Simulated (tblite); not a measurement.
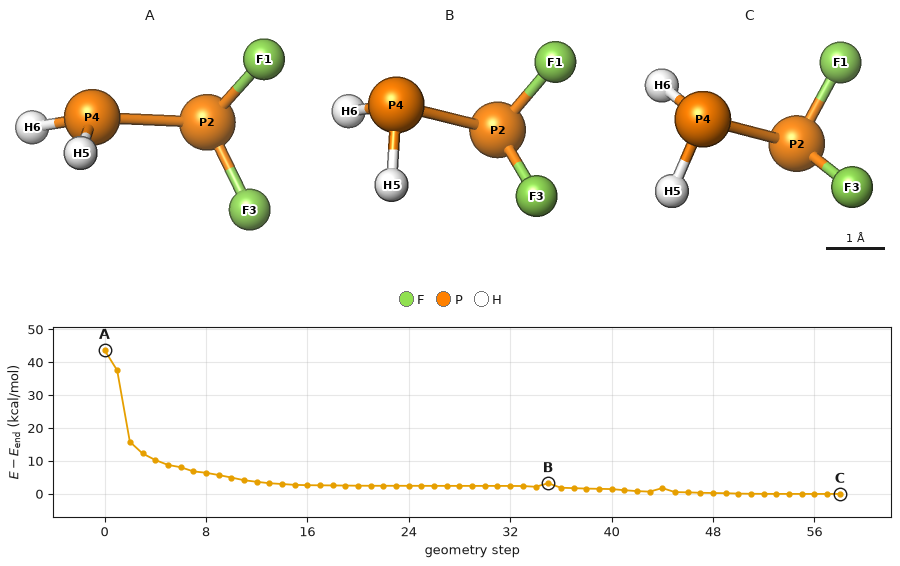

Frames of a relaxation of PF$_{2}$PH$_{2}$, marked on the history of the run. The picture is a ball-and-stick view, seen at a tilt.

Theory: GFN2-xTB geometry optimisation, gas phase in tblite. 

**Describe the path.**

After 58 geometry steps the energy has fallen by 43.8 kcal/mol. The largest move after the best rigid fit is that of H5, 1.20 Å. By element the largest moves are H 1.20 Å, F 0.88 Å, P 0.60 Å. Near-neighbour distances that change, for instance: F1–P2 1.731 → 1.621 Å, P2–F3 1.723 → 1.621 Å, P4–H5 1.444 → 1.397 Å, P4–H6 1.422 → 1.397 Å. Among the angles between lasting bonds that change: P2–P4–H5 116.2° → 89.8°, H5–P4–H6 115.7° → 92.3°, F3–P2–P4 112.1° → 97.5°. From step 0 to 35: H5 moves most (0.86 Å), energy −40.5 kcal/mol. From step 35 to 58: H atoms move most (0.52 Å), energy −3.25 kcal/mol.

| step | E − E(0), kcal/mol |
| --- | --- |
| 0 | 0.00 |
| 1 | -6.19 |
| 2 | -27.89 |
| 3 | -31.45 |
| 4 | -33.43 |
| 5 | -34.93 |
| 6 | -35.63 |
| 7 | -36.89 |
| 8 | -37.32 |
| 9 | -38.00 |
| 10 | -38.77 |
| 13 | -40.50 |
| 15 | -40.99 |
| 18 | -41.16 |
| 20 | -41.25 |
| 23 | -41.28 |
| 25 | -41.29 |
| 28 | -41.31 |
| 30 | -41.31 |
| 33 | -41.35 |
| 35 | -40.51 |
| 38 | -42.13 |
| 40 | -42.28 |
| 43 | -43.06 |
| 45 | -43.20 |
| 48 | -43.47 |
| 50 | -43.65 |
| 53 | -43.74 |
| 55 | -43.75 |
| 58 | -43.76 |
